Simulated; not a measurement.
CH4ClGa (charge +1): single-point calculation

CH4ClGa, charge +1, multiplicity 2, computed with MP2/def2-TZVP, UHF.

The geometry was optimised with B3LYP/def2-SVP.

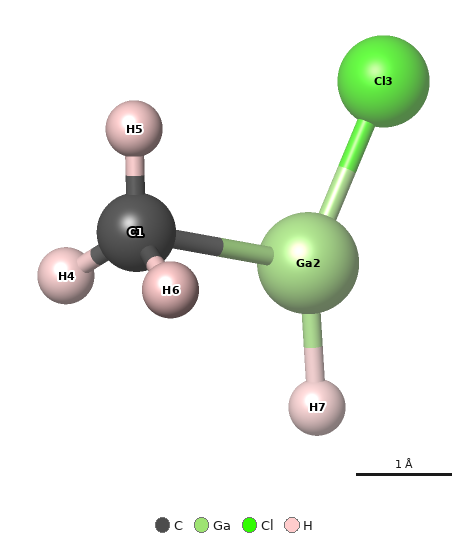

Fig. 1: The structure (ball-and-stick view, seen at a tilt; atoms are numbered from 1 in the order of the input). Sticks mark near contacts.

### Input file
```yaml
crystal:
  periodic: [false, false, false]
  atoms:
    - symbol: C
      position_ang: [-0.809169, 0.633335, -0.196856]
    - symbol: Ga
      position_ang: [1.015745, -0.689719, 0.101469]
    - symbol: Cl
      position_ang: [0.639580, -1.716944, 1.884902]
    - symbol: H
      position_ang: [-0.269826, 1.589541, -0.244207]
    - symbol: H
      position_ang: [-1.413491, 0.428093, 0.693288]
    - symbol: H
      position_ang: [-1.130475, 0.189273, -1.149489]
    - symbol: H
      position_ang: [1.967636, -0.433479, -1.089106]
basis:
  gaussian:
    orbitals: def2-TZVP
total_charge: 1
magnetization:
  spin_polarized: true
  initial_magnetization: 1
correlation:
  method: mp2
  frozen_orbitals: {C: 1, Cl: 5, Ga: 9, H: 0}
```

Run on 1 thread of Arm Neoverse N1, 54 GiB of memory available, shared host.

Launch command:
```bash
dft run in.yaml --threads 1 --pin off --max-ram 3480MiB --events-out events.jsonl --progress --plain --runs-dir runs
```

### Output
```
Functional definition: HF
  name "HF"
  exchange = exact_x
  correlation = 0
928 factors; integrals over basis functions are off by at most 1.4e-3 eV
mean field evaluation 1: about -65921.0894 eV, gradient 2.4e1 eV
mean field evaluation 2: about -65921.0919 eV, gradient 2.4e1 eV
mean field evaluation 4: about -65925.1946 eV, gradient 3.2e0 eV
mean field evaluation 8: about -65925.3195 eV, gradient 3.0e-1 eV
mean field evaluation 16: about -65921.8209 eV, gradient 3.6e0 eV
mean field -65925.32300957 eV, -2422.7109348129 hartree, gradient 1.6e-6 eV, S^2 0.762993; 1 other end points of the search recorded, 0 dependent functions left out
15 core orbitals not correlated: weight in the atoms' cores, before any rotation towards them, 1.000 or more for the frozen orbitals, at most 0.000 for the correlated occupied ones
reference -65925.32300957 eV, -2422.7109348129 hartree; 14, 13 occupied and 111, 112 virtual orbitals, 928 factors
second order -14.63338839 eV of doubles, -0.00000000 eV of singles
Total energy: -65939.95639796 eV, -2423.2487019174 hartree
```

### Key numbers

| quantity | value |
| --- | --- |
| outcome | converged |
| total energy | −2423.248702 hartree |
| SCF energy | −2422.710935 hartree |
| MP2 energy | −2423.248702 hartree |
| correlation energy | −0.537767 hartree |
| basis functions | 140 |
| ⟨S²⟩ | 0.763 |
| SCF solution under orbital rotations | stable |
| wall time | 13 s |
| peak memory | 0.32 GiB |
